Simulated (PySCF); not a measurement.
C$_{4}$H$_{6}$ClF$_{3}$Si

```xyz
15

F     2.2411   -0.8015    1.1696
C     2.1919    0.3626    0.4993
F     3.1569    0.3022   -0.4384
F     2.5768    1.3178    1.3674
Si    0.4452    0.7425   -0.2744
C    -0.4266   -0.7162   -1.1405
C    -1.6774   -0.4420   -0.2918
Cl   -2.5002   -1.9163    0.2711
C    -1.0628    0.3954    0.8398
H     0.5853    2.0288   -0.9504
H    -0.6010   -0.6916   -2.2118
H     0.0051   -1.6859   -0.8937
H    -2.4186    0.1285   -0.8504
H    -1.6907    1.2126    1.1805
H    -0.8293   -0.2289    1.7017
```

Geometry: GFN2-xTB.

Method: PBE0/pcSseg-1, SCF density, gas phase, non-relativistic in PySCF.

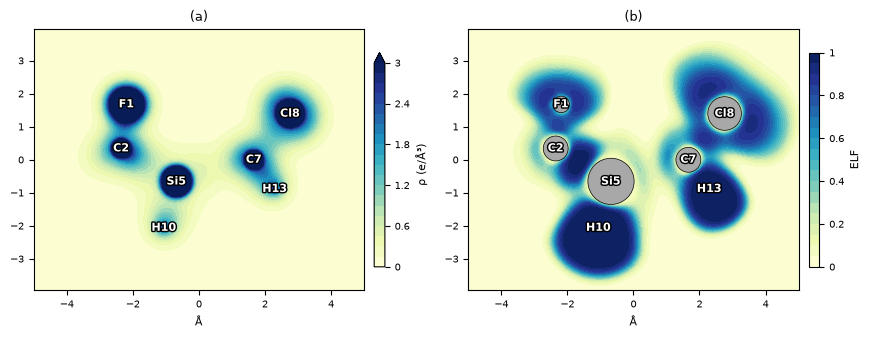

Figure 1. (a) electron density; (b) ELF on the plane of atoms C2, Si5 and H10. Grey discs cover the atomic cores in the ELF map.

Read the bonding off the picture.

Atoms in the plane: F, C, Si, Cl and H.
C–F (1.34 Å): ρ is about 2.3 e/Å³ halfway, with its minimum of 1.9 e/Å³ about 0.5 Å from C; the ELF peaks at about 0.85 between the atoms, as expected for a shared but strongly polarised pair.
C–Cl (1.78 Å): ρ is about 1.3 e/Å³ halfway; the ELF peaks at about 0.90 between the atoms (localised, covalent bonding).
C–H (1.09 Å): the density is about 2.1 e/Å³ at the midpoint; the ELF climbs to about 1 towards the hydrogen, as it does in any bond to H (a covalent bond by its length).
C–Si (1.95 Å): the density is about 0.93 e/Å³ at the midpoint; the ELF peaks at about 1 between the atoms (a covalent bond).
Si–H (1.46 Å): ρ at the midpoint is about 0.82 e/Å³; the ELF climbs to about 1 towards the hydrogen.
The ELF also peaks beside Cl8 and F1, away from the bonds: lone-pair regions.

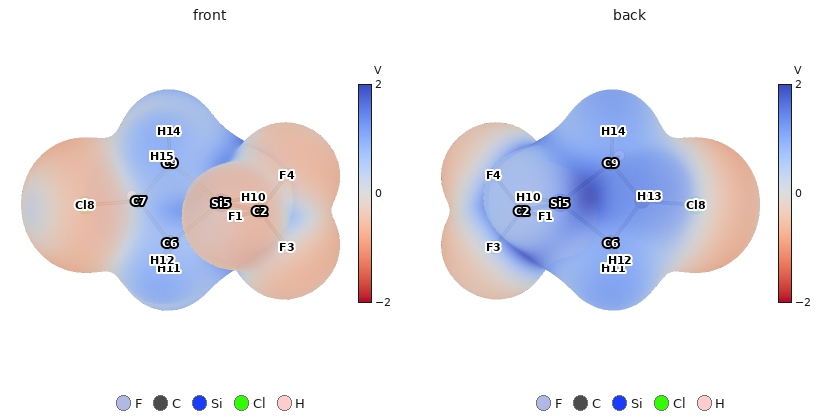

Figure 2. The electrostatic potential painted on the density surface at 0.002 e/bohr³, seen from the front and from behind; the colour scale runs from red (negative) to blue (positive).

Where is the surface potential most negative and most positive?

The most negative region (about −0.6 V) lies over F1, F3, F4 and Cl8, the most positive (about +1.8 V) over Si5. Cl8 shows a σ-hole: about +0.2 V at the tip opposite its bond, against about −0.5 V on its flanks.

How polar is the molecule by this calculation?

Its dipole moment is 2.53 D.

Timing: the PBE0/pcSseg-1 NMR shielding run behind this (15 atoms in its input) took 73 s of wall time on one thread of Arm Neoverse N1, with a peak memory of 0.86 GiB. The host was shared with other jobs.
